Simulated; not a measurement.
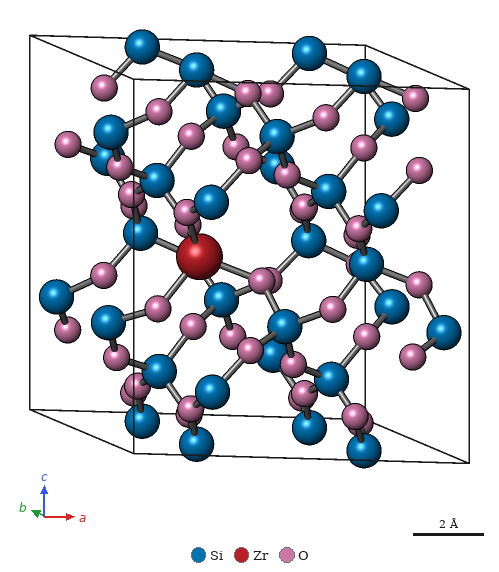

This is the input geometry for a relaxation of a defect cell of composition Si₂₃ZrO₄₈. The picture is a ball-and-stick view of the cell of the calculation, seen slightly off an axis.

The atoms of the start lie slightly off their symmetric places, so part of the fall in energy undoes that.

These are results of an electronic-structure code, DFT, HSE06, PAW, plane waves, not measurements.

(plane-wave cutoff 420 eV; k-point mesh 1 × 1 × 1; mesh shifted by (0.25, 0.25, 0.25); no spin polarisation; atoms relaxed in a fixed cell; force threshold 0.03 eV/Å; at most 80 steps)

```xyz
72
Lattice="9.9016 0.0000 0.0000 -4.9508 8.5751 0.0000 0.0000 0.0000 10.8859" Properties=species:S:1:pos:R:3 pbc="T T T"
Si    2.3189    0.0526    1.8465
Si   -2.6477    8.5415    7.3792
Si   -0.1860    4.2836    1.8166
Si   -0.2937    4.4783    7.3421
Si    2.2441    8.5182    1.7977
Si    2.3637    8.5604    7.2756
Si    4.8987    4.2728    1.7361
Si    4.8357    4.1867    7.2111
Si    8.7232    1.9799    3.5088
Si   -1.1155    2.0359    9.0402
Si    6.2318    6.3285    3.6127
Si    6.2530    6.1991    9.0886
Si    4.0272    1.9830    3.5438
Si    3.8006    1.9785    9.0703
Si    1.2096    6.2849    3.6750
Si    1.2485    6.3793    9.1516
Si    1.3459    2.3334    0.0009
Si   -1.1965    6.5888    0.0338
Si   -1.2598    6.6453    5.4914
Si    6.3031    2.2614   10.8520
Si    6.3854    2.2304    5.3944
Si    3.7557    6.5065    0.0007
Si    3.7405    6.4778    5.4443
Zr    1.4079    2.4345    5.4451
O     1.4170    1.2195    1.1798
O     1.3242    1.1524    6.8991
O    -1.0891    5.4745    1.2050
O    -1.2981    5.6093    6.7521
O     6.2946    1.1074    1.1135
O     6.3991    1.1205    6.5758
O     3.8614    5.3638    1.1455
O     3.8704    5.3205    6.5737
O     3.3093    0.6254    3.0073
O     3.2938    0.5276    8.5444
O     0.6859    4.8641    3.0697
O     0.5956    5.0175    8.5820
O     8.1091    0.5894    2.9648
O     8.2960    0.6347    8.3915
O     5.7922    4.9341    2.9157
O     5.7354    4.8103    8.4192
O     3.1998    2.6512    4.7577
O     2.8061    2.5680   10.2144
O     0.2178    6.8275    4.8446
O     0.2694    6.9362   10.3174
O     7.8750    2.5052    4.8057
O     7.7756    2.4718   10.2270
O     5.1708    6.7608    4.7524
O     5.2119    6.7316   10.2171
O     0.3374    1.7249    3.9908
O     0.3443    1.8365    9.7098
O    -2.2273    6.1030    4.3090
O    -2.1902    6.0009    9.7729
O     5.5099    1.6794    4.1318
O     5.2837    1.7944    9.6826
O     2.6742    6.0163    4.3121
O     2.7119    6.0273    9.7430
O    -1.1877    3.1187    2.3440
O    -1.1104    3.1767    7.8762
O    -3.6008    7.5049    2.4984
O    -3.5448    7.3135    7.9212
O     4.0469    3.0260    2.3065
O     3.8667    3.0224    7.8157
O     1.2992    7.3767    2.4677
O     1.3746    7.4828    7.9712
O     0.8206    3.7168    0.6715
O     0.7025    4.0966    6.1310
O    -1.7545    7.9687    0.6567
O    -1.7686    8.0714    6.0816
O     5.8693    3.7039    0.5691
O     5.8027    3.6001    6.0421
O     3.2250    7.8818    0.6692
O     3.2719    7.8569    6.1390
```

Predict the outcome.

After 4 geometry steps the energy has fallen by 0.179 eV per cell of the calculation. Largest force component: 0.34 eV/Å at the start, 0.0033 eV/Å at the end. The largest moves, 0.048 Å, are those of O31, O47, O51 and O64. O47 goes along [−3 −1 −2]. By element the largest moves are O 0.048 Å, Si 0.019 Å, Zr 0.016 Å. The lattice vectors keep their values. Some distances before and after: Si13–O41 1.614 → 1.602 Å, Si14–O54 1.615 → 1.605 Å, Si10–O58 1.630 → 1.620 Å, Si2–O68 1.636 → 1.626 Å. Among the angles between lasting bonds that change: Si5–O37–Si9 143.4° → 145.6°, Si11–O47–Si23 146.9° → 149.1°, Si14–O54–Si20 144.9° → 147.1°.

History of the run:

```csv
step,"E − E(0), meV/atom","largest force component, eV/Å"
0,0.00,0.3388
1,-0.96,0.2009
2,-2.48,0.0522
3,-2.48,0.0410
4,-2.49,0.0033
```

The HSE06 relaxation behind this (72 atoms in its input) took 35 s of wall time on one NVIDIA GB300 GPU, with 8 threads of Arm Neoverse V2. Command: `dft run in.yaml --threads 8 --pin off --max-ram 118750MiB --runs-dir r --events-out ev --progress --plain --backend cuda --devices 0,`. The host was shared with other jobs. The program was a development build.
